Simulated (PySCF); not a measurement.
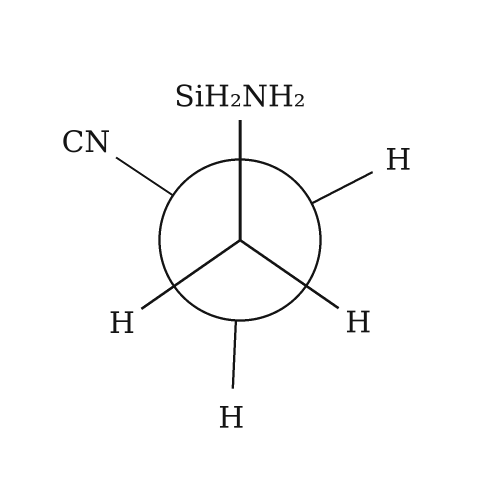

A Newman projection along the Si–C bond, silicon in front; angles are drawn as computed, but eclipsed bonds slightly apart. Computed geometry: GFN2-xTB optimisation. No frequency run is at hand to confirm it as a minimum.

> Which molecule is it?

C2H8N2Si2, N#CC[SiH2][SiH2]N

> What is the torsion angle from the front SiH2NH2 to the back CN? The sign is positive where the front bond must turn clockwise to cover the back bond.

−56°, synclinal (gauche). The conformation about this bond is staggered.

Timing: the TDDFT CAM-B3LYP/def2-SVPD run behind this (14 atoms in its input) took 28 s (wall time) on one thread (processor not recorded).
